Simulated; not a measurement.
# H4NOPSi (SMILES O[SiH]1NP1): what the fields show

The calculation's input:

```
crystal:
  periodic: [false, false, false]
  atoms:
    - {symbol: O, position_ang: [-0.397679, 1.835471, -0.764002]}
    - {symbol: Si, position_ang: [0.097763, 0.582379, 0.155840]}
    - {symbol: N, position_ang: [0.436880, -0.907485, -0.557519]}
    - {symbol: P, position_ang: [-0.959278, -1.307487, 0.483650]}
    - {symbol: H, position_ang: [-0.980491, 1.634935, -1.499498]}
    - {symbol: H, position_ang: [1.003083, 1.168665, 1.160182]}
    - {symbol: H, position_ang: [1.202639, -1.519118, -0.781930]}
    - {symbol: H, position_ang: [-0.310715, -1.544462, 1.747577]}
basis:
  gaussian: {orbitals: def2-TZVPP}
hamiltonian: {xc: pbe0, dispersion: d4}
output: {orbitals: {seedname: orbitals}}
```

Launched as:

```sh
dft run in.yaml --threads 2 --pin off --events-out ev --progress --plain --max-ram 4352MiB
```

Geometry: PBE0-D4/def2-TZVP.

All numbers below come from RKS PBE0-D4/def2-TZVPP.

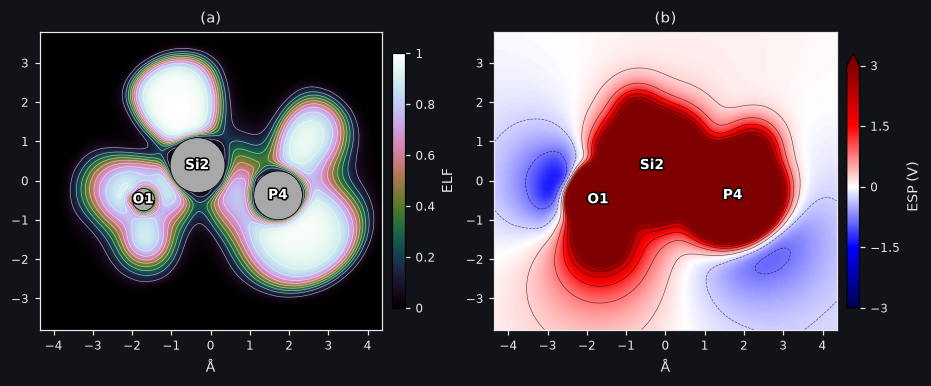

Figure 1. (a) electron localisation function; (b) electrostatic potential on the plane of atoms O1, Si2 and P4. Grey discs cover the atomic cores in the ELF map.

Q: Interpret the plot.

A: Atoms in the plane: O, Si and P. Si–O (1.63 Å): the ELF peaks at about 0.85 between the atoms; a shared but strongly polarised pair. Si–P (2.19 Å): the ELF peaks at about 0.75 between the atoms. The ELF also peaks beside P4 and O1, away from the bonds: lone-pair regions. In this plane, outside the dense part of the molecule, the potential is most negative (−1.3 V) near O1.

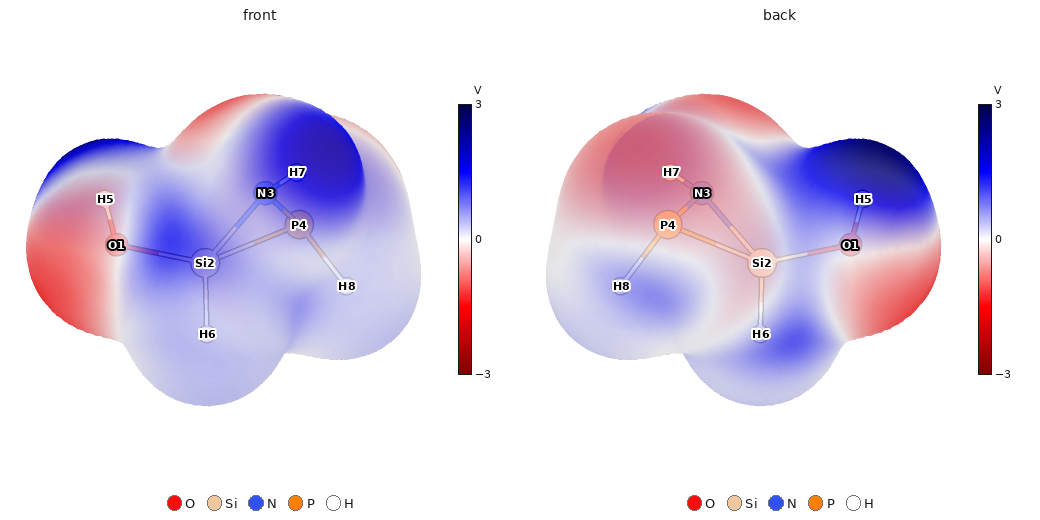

Figure 2. The molecular electrostatic potential painted on the density surface at 0.002 e/bohr³, seen from the front and from behind; the colour scale runs from red (negative) to blue (positive).

Q: Describe the electrostatic potential map.

A: The most negative region (about −1.2 V) lies over O1, the most positive (about +2.8 V) over H5. O1 is a likely acceptor of a hydrogen bond.

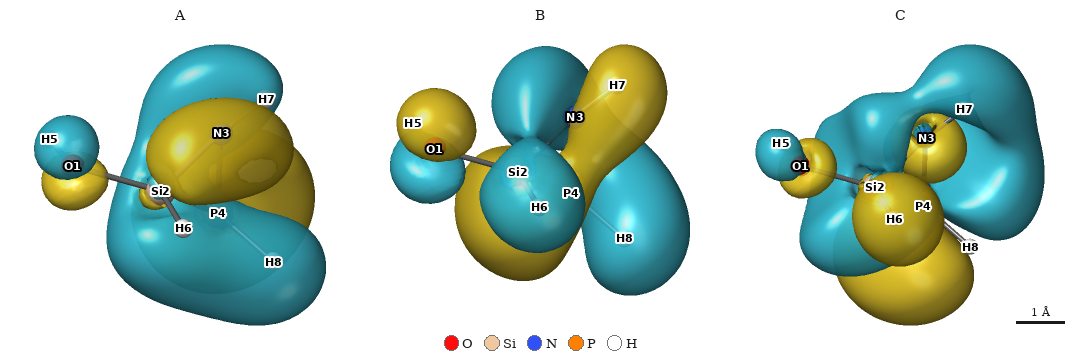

Figure 3. Three frontier orbitals at ±0.06 Å⁻³ᐟ² (yellow and cyan are the two phases), in no order.

Q: Order the three orbitals by energy and name them.

A: B is the HOMO−1 (−7.64 eV). By Hirshfeld shares it lies mainly on P4 (about 35 %), N3 (about 20 %), Si2 (about 20 %), H8 (about 10 %) and O1 (about 5 %). A is the HOMO (−6.65 eV). Its weight (Hirshfeld) is mainly on P4 (about 50 %), N3 (about 25 %), Si2 (about 15 %) and H8 (about 5 %). C is the LUMO (−0.37 eV). Its weight (Hirshfeld) is mainly on P4 (about 50 %), Si2 (about 20 %), N3 (about 10 %) and H7 (about 5 %).

Q: What is the HOMO–LUMO gap?

A: 6.28 eV between the orbital energies.

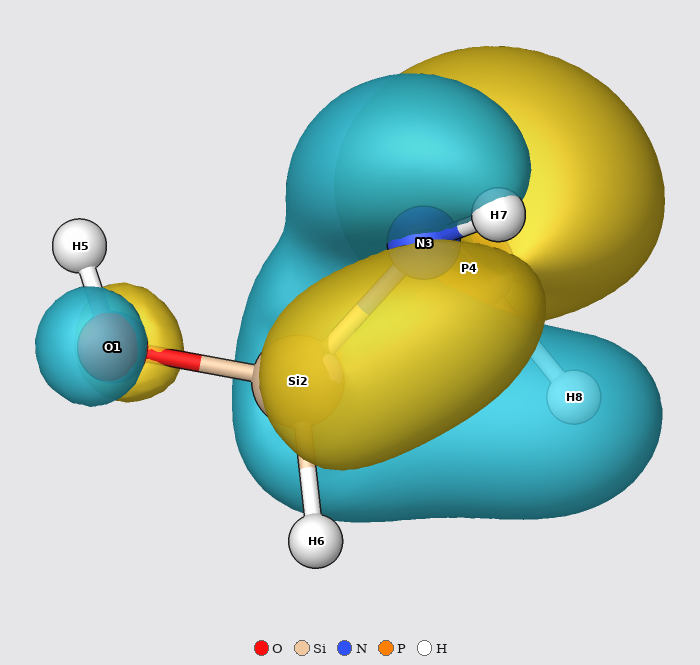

Figure 4. The HOMO at ±0.08 Å⁻³ᐟ² (yellow and cyan are the two phases), seen at a tilt.

Q: What is the character of this orbital?

A: By Hirshfeld shares it lies mainly on P4 (about 50 %), N3 (about 25 %), Si2 (about 15 %) and H8 (about 5 %). Its energy is −6.65 eV.

Time and hardware: the PBE0-D4/def2-TZVPP single point behind this (8 atoms in its input) took 3.4 s of wall time on 2 threads of Arm Neoverse V1. The host was shared, so the time is rough. The program was a development build.
